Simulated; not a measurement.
# The potential across K/Zr(0001)

A slab of K/Zr(0001) between vacuum on both sides (PBE, 6 × 6 k-points in the plane). The curve is the electrostatic potential energy of an electron, averaged over planes parallel to the surface; zero is the Fermi level.

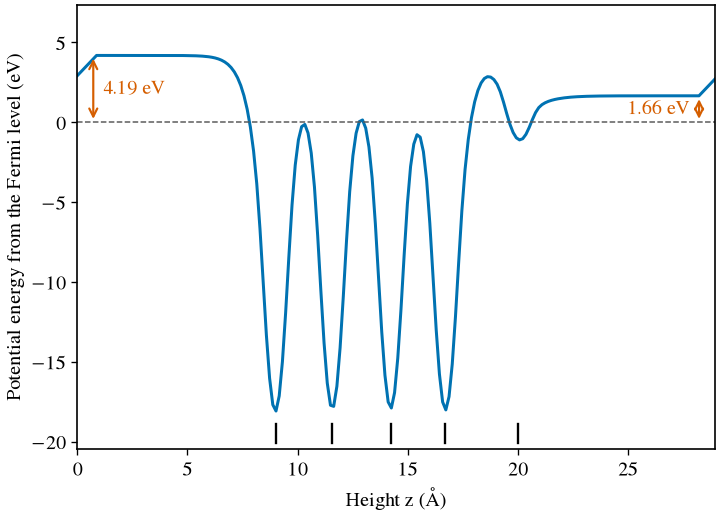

Away from the slab the potential is flat, and its height above the Fermi level is the work function: 1.66 eV on the upper face and 4.19 eV on the lower one. The difference of 2.53 eV is the step that the slab's dipole makes between its two sides. The kink at the cell's edge is the counter-step of the dipole correction. The ticks at the foot mark the five atomic layers, the adsorbate among them, 11.0 Å from the first to the last. There is one K atom to 36.1 Å² of surface. K sits on the upper face alone, in fcc hollows; whether it would rather sit elsewhere isn't told here. The lower face is bare. Near the atoms the curve depends on how their cores are smoothed; only its flat parts count here. With so few layers the work function can still change by about a tenth of an eV as the slab grows.

Unless a measurement is named, the values are calculated.

The run (relaxation of atoms and DOS, PBE, KZr16, 17 atoms, k-mesh 6×6×1, cutoff 420 eV) took 2.1 min on 4 threads of Arm Neoverse V1, shared host.
